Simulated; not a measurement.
**Se: single-point calculation**

Se (2 atoms in the cell), computed with DFT, PBE, all-electron LAPW, scalar-relativistic, no spin polarisation.

It belongs to a series of runs on one base structure; here: plane-wave cutoff typed as 320 eV. Figures and captions count atoms from 1; the log counts them from 0 in places.

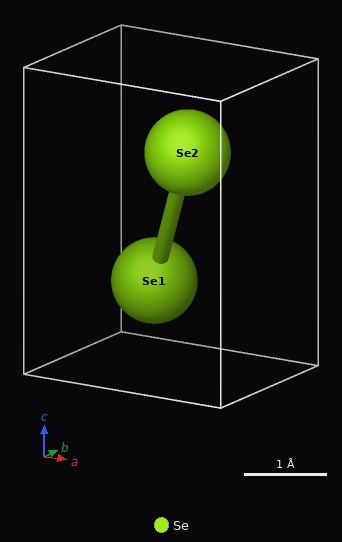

*The structure as given in the input (ball-and-stick view of the cell of the calculation, seen slightly off an axis; atoms are numbered from 1 in the order of the input).*

Near neighbours in the crystal (not all of them lie inside the picture): Se has 6 Se at 2.86 Å.

**The input**
```yaml
crystal:
  lattice:
    - [3.6826840073, 0.0, 0.0]
    - [-1.8413420036, 3.1892979044, 0.0]
    - [0.0, 0.0, 3.8128080358]
  atoms:
    - { symbol: Se, position: [0.3333333333, 0.6666666667, 0.25] }
    - { symbol: Se, position: [0.6666666667, 0.3333333333, 0.75] }
kpoints:
  mp_grid: { grid: [19, 19, 10] }
scf:
  occupations: { method: fermi_dirac, width: 0.03 }
hamiltonian:
  xc: pbe
  pseudopotentials: { kind: all_electron, lapw: { basis_error: 0.0005 } }
output:
  forces: true
  stress: true
  eigenvalues: true
basis:
  ecutwfc: 320
```

Run on 1 thread of Intel Xeon (Sapphire Rapids), 64 GiB of memory available, shared host.

Launched with:
```bash
dft run input.yaml --threads 1 --pin off --max-ram 2048MiB --backend cpu --events-out ev --progress --plain --runs-dir out
```

**The program's output**
```
LAPW: plane waves up to 9.165 Å⁻¹, error target 5.0e-4 eV per atom; small_component_spin mean_spin; the cutoff is typed (target and bands ask for 210.8 eV, largest radius times wave number 13.1, largest estimated error of a free atom 6.1e-6 eV); Se in spheres of 1.428 Å, 24 of its electrons in bands, Dirac shells [] (how accurate: hamiltonian.pseudopotentials.lapw.basis_error, Limitations)
Engine: dft, x86_64-unknown-linux-gnu
Pseudopotentials: kind: all_electron
Pseudopotential: Se, LAPW, valence charge 24, lapw/all_electron/scalar/gaussian/Se, Koelling and Harmon's equation, gaussian nucleus
Functional definition: PBE
  parameter kappa = 0.804
  parameter beta = 0.06672455060314922
  exchange = pbe_x(kappa = kappa, mu = beta*pi^2/3)
  correlation = pbe_c(beta = beta)
Crystal: 2 atoms, lattice volume = 44.782 Å³
Basis set: ecut = 319.99999999999994 eV, 575 PW (Γ), exchange–correlation at level 2
Bands: 29, of which v1, the nominal top of the filled ones, is band 24 counted from 1 (23 counted from 0)
Symmetry: 24 space group operations
Space group: P63/mmc (ITA 194), of the structure as read, at distance tolerance 3.6e-5 Å
k-points: 240 of 3610
Non-local potential: Se, projectors of the file, none
Initial density: superposition of atomic densities (chi_scale 0.1, normalization cell)
Initial wavefunctions: plane waves of lowest kinetic energy (no species holds an atomic orbital)
Functional: x = pbe(κ = 0.804, μ = 0.2195149727645171), c = pbe(β = 0.06672455060314922)
iter 1 solved again at ethr=3.87e-5 eV; its pass at ethr=1.00e-1 eV (dr2=1.86e-2 eV) is discarded
SCF iter   1: F=—  HF=-132250.604974 eV  |F-HF|=—  |Δ(HF+E_count)|=         —  Δρ=8.52e-3  dr2=1.87e-2  ethr=3.87e-5  ⟨swp⟩=3.1  Hψ=45676  notcnv=0
preconditioner: auto → LDOS  [metal: Δε(μ)=0.009 eV  Ē_g=12.029 eV  σ=0.030 eV  W_gap=0.07  n_scr=20 (ndim 8)  ℏωp=19.2 eV  f_vac=0.060  D(μ)=0.77/eV (n_scr^D=2)  β→1.0]
iter 2 solved again at ethr=6.23e-7 eV; its pass at ethr=3.87e-5 eV (dr2=2.99e-4 eV) is discarded
SCF iter   2: F=—  HF=-132250.609166 eV  |F-HF|=—  |Δ(HF+E_count)|=   4.19e-3  Δρ=8.68e-4  dr2=3.00e-4  ethr=6.23e-7  ⟨swp⟩=2.0  Hψ=35971  notcnv=0
SCF iter   3: F=—  HF=-132250.609049 eV  |F-HF|=—  |Δ(HF+E_count)|=         —  Δρ=1.98e-4  dr2=7.96e-6  ethr=6.23e-7  ⟨swp⟩=3.0  Hψ=21449  notcnv=0
the basis was enlarged: its passes take 149.3 KiB over the memory plan, 1 of 1 planned eigensolver slots
SCF iter   4: F=—  HF=-132250.608319 eV  |F-HF|=—  |Δ(HF+E_count)|=   7.31e-4  Δρ=1.24e-4  dr2=4.74e-6  ethr=1.66e-8  ⟨swp⟩=3.0  Hψ=21891  notcnv=0
SCF iter   5: F=—  HF=-132250.608230 eV  |F-HF|=—  |Δ(HF+E_count)|=   8.87e-5  Δρ=2.39e-5  dr2=1.46e-7  ethr=9.88e-9  ⟨swp⟩=3.0  Hψ=21439  notcnv=0
SCF iter   6: F=—  HF=-132250.608224 eV  |F-HF|=—  |Δ(HF+E_count)|=   5.95e-6  Δρ=4.39e-6  dr2=5.37e-9  ethr=3.04e-10  ⟨swp⟩=3.0  Hψ=21941  notcnv=0
SCF iter   7: F=-132250.608224 eV  HF=-132250.608224 eV  |F-HF|=7.28e-10  |Δ(HF+E_count)|=   1.03e-7  Δρ=3.07e-7  dr2=3.91e-11  ethr=1.12e-11  ⟨swp⟩=3.0  Hψ=21559  notcnv=0
SCF 1 converged in 7 iterations: F = -132250.608224 eV  dr2 = 3.91e-11
```

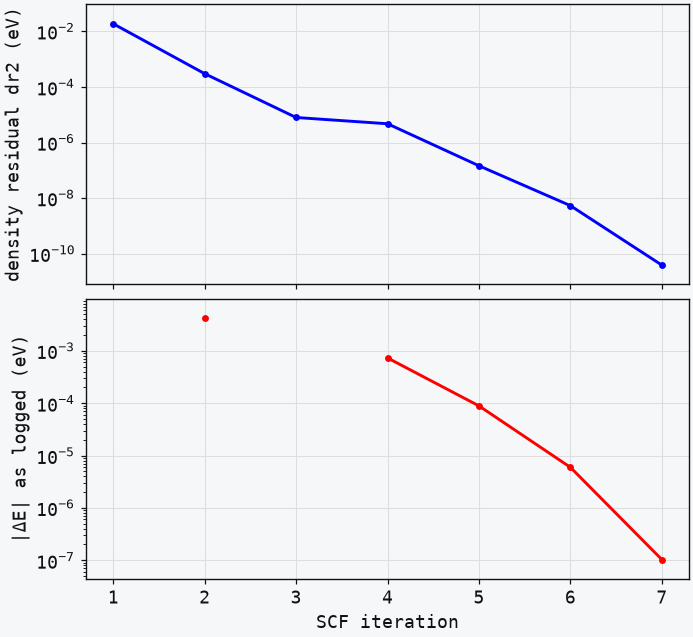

*Convergence of the self-consistent field: density residual dr2 and size of the energy change against the SCF iteration.*

The residual falls at every step.

```
SCF converged after 7 iterations
Free energy (F): -132250.608224 eV
Harris-Foulkes:  -132250.608224 eV  (|F-HF|=7.28e-10)
Internal energy: -132250.605825 eV  (E = F + TS)
E sigma→0 (E₀):  -132250.607024 eV
Entropy (-TS):   -0.002399 eV (-1.200 meV/atom)
Fermi energy:    10.453652 eV
--- Per-component energies (eV) ---
  E_band       = -3160.079930
  E_kinetic    = 135384.558474
  E_xc         = -4789.420153
  E_electrostatic = -262845.744145  (all electrons and nuclei)
  E_smearing   = -0.002399  (= −TS)
  E_closure    = 0.000000  (closes the sum)
  E_atoms      = -132244.344015  (free atoms, spherical and without spin; not in F)
  Σ components = -132250.608224   (vs F -132250.608224, Δ=0.00e0)
  Basis errors (estimates in eV, not in F): energy 2.5e-5 per atom: plane waves 1.2e-5 (1.0e-5 summed), levels above the bands 1.4e-120, relativity 6.8e-9, radial functions 1.3e-5, core shells 1.8e-10; eigenvalues (radial functions only) 9.1e-6; not estimated: angular momenta, meshes, grids; target (lapw.basis_error) 5.0e-4; muffin-tin radii Se 1.428 Å
--- Forces (eV/Å), atoms counted from 1 ---
  atom   1  Se    -0.00000000    -0.00000000     0.00000000
  atom   2  Se     0.00000000     0.00000000     0.00000000
  max |Σ_I F_I| component: 9.25e-18 eV/Å
--- Stress (GPa, compression-positive) ---
        0.031197       0.000000       0.000000
        0.000000       0.031197       0.000000
        0.000000       0.000000       0.025763
  P = ⅓ Tr σ = 0.0294 GPa (0.294 kbar)
--- Band table (eV; the first three rows and the last of 240) ---
  k-point 0: bands = ["-198.3508", "-198.3508", "-137.8576", "-137.8573", "-137.7972", "-137.7972", "-137.7970", "-137.7970", "-38.0570", "-38.0467", "-38.0442", "-38.0442", "-38.0234", "-38.0234", "-37.9911", "-37.9911", "-37.9897", "-37.9897", "-5.4960", "0.2466", "5.7682", "8.0811", "8.0811", "11.2186", "11.2186", "13.7508", "14.6516", "17.5777", "20.4750"]
  k-point 1: bands = ["-198.3508", "-198.3508", "-137.8576", "-137.8573", "-137.7972", "-137.7972", "-137.7970", "-137.7970", "-38.0567", "-38.0469", "-38.0438", "-38.0438", "-38.0242", "-38.0242", "-37.9908", "-37.9908", "-37.9896", "-37.9896", "-5.4092", "-0.0432", "6.0172", "8.1580", "8.1580", "11.1730", "11.1730", "13.3903", "14.9638", "17.7503", "19.6952"]
  k-point 2: bands = ["-198.3508", "-198.3508", "-137.8576", "-137.8573", "-137.7972", "-137.7972", "-137.7970", "-137.7970", "-38.0559", "-38.0475", "-38.0428", "-38.0428", "-38.0263", "-38.0263", "-37.9901", "-37.9901", "-37.9893", "-37.9893", "-5.1502", "-0.7598", "6.6339", "8.3843", "8.3843", "11.0179", "11.0179", "12.5214", "15.8661", "18.1607", "18.7642"]
  k-point 239: bands = ["-198.3508", "-198.3508", "-137.8575", "-137.8575", "-137.7971", "-137.7971", "-137.7971", "-137.7971", "-38.0512", "-38.0512", "-38.0346", "-38.0346", "-38.0338", "-38.0338", "-37.9899", "-37.9899", "-37.9893", "-37.9893", "-2.2371", "-2.2371", "4.4228", "4.4228", "7.0036", "7.0036", "13.5888", "13.5888", "20.1827", "20.1827", "22.2943"]
```

**Summary**

- outcome: converged
- space group (tolerance 0.01 Å): P6₃/mmc (194)
- electrons in bands (core shells apart): 48
- free energy: −132250.6082 eV
- Fermi energy: 10.454 eV
- pressure: 0.03 GPa
- largest force (length of the vector): under 0.001 eV/Å
- wall time: 56 s
- peak memory: 0.94 GiB
